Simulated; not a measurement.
## Electronic structure of CH₆AlSSi (charge +1) in real space

Input file:

```
crystal:
  periodic: [false, false, false]
  atoms:
    - {symbol: C, position_ang: [-0.765339, 1.198522, 0.452017]}
    - {symbol: Al, position_ang: [0.640915, -1.356968, -2.238091]}
    - {symbol: S, position_ang: [1.592577, 0.531870, -1.957914]}
    - {symbol: Si, position_ang: [0.641450, 0.108152, -0.040756]}
    - {symbol: H, position_ang: [-1.294436, 0.770565, 1.318981]}
    - {symbol: H, position_ang: [0.175505, -2.638309, -2.976473]}
    - {symbol: H, position_ang: [1.601281, -0.328492, 0.993850]}
    - {symbol: H, position_ang: [-0.356323, 2.180021, 0.748127]}
    - {symbol: H, position_ang: [0.013782, -1.302394, -0.524504]}
    - {symbol: H, position_ang: [-1.473681, 1.353302, -0.375236]}
basis:
  gaussian:
    orbitals: def2-TZVPD
hamiltonian:
  xc: {name: PBE0}
output:
  forces: true
  orbitals: {seedname: orbitals}
magnetization:
  spin_polarized: false
  initial_magnetization: 0
total_charge: 1
```

Run with:

```sh
dft run input.yaml --threads 2 --pin off --max-ram 4350MiB --events-out events.jsonl --progress --plain --runs-dir runs
```

Geometry: B3LYP-D3(BJ)/def2-SVP.

All numbers below come from an electronic-structure code, isolated molecule in a Gaussian basis; Kohn-Sham density functional theory, functional PBE0.

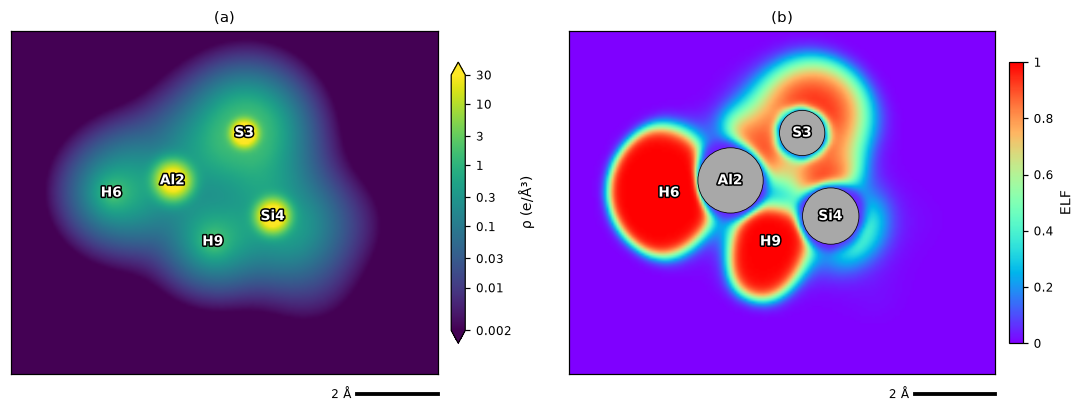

Figure 1. (a) electron density; (b) electron localisation function on the plane of atoms Al2, Si4 and H9. Grey discs cover the atomic cores in the ELF map.

### What do the fields say about this system?

Atoms in the plane: Al, S, Si and H. Al–S (2.13 Å): the density is about 0.72 e/Å³ at the midpoint; the ELF peaks at about 0.85 in the valence shell of S, 1.0 Å from its nucleus, and is about 0.85 at the midpoint. Si–S (2.18 Å): ρ is about 0.77 e/Å³ halfway; the ELF peaks at about 0.90 between the atoms (a covalent bond). Al–Si (2.64 Å): ρ at the midpoint is about 0.32 e/Å³, with its minimum of 0.28 e/Å³ about 1.0 Å from Al; the ELF is about 0.40 at the midpoint. Al–H (1.55 Å): the density is about 0.62 e/Å³ at the midpoint; the ELF climbs to about 1 towards the hydrogen. The ELF also peaks beside S3, away from the bonds: lone-pair regions.

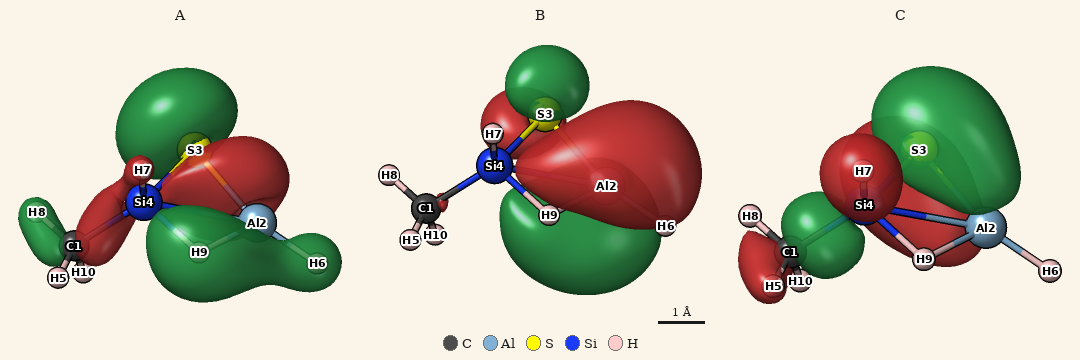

Figure 2. Three frontier orbitals at ±0.08 Å⁻³ᐟ² (green and red are the two phases), in no order.

### Order the three orbitals by energy and name them.

A is the HOMO−1 (−14.14 eV). Its weight (Hirshfeld) is mainly on S3 (about 55 %), Al2 (about 15 %), H9 (about 10 %) and Si4 (about 10 %). C is the HOMO (−12.89 eV). It lies mainly on S3 (about 65 %), Al2 (about 10 %) and Si4 (about 10 %); largely a lone pair of S3. B is the LUMO (−6.65 eV). Its weight (Hirshfeld) is mainly on Al2 (about 65 %) and S3 (about 15 %).

### What is the HOMO–LUMO gap?

6.24 eV between the orbital energies.

The run behind this (10 atoms in its input) took 8.4 s (wall time) on 2 threads of Arm Neoverse V1. The host was shared, so the time is rough. The program was a development build.
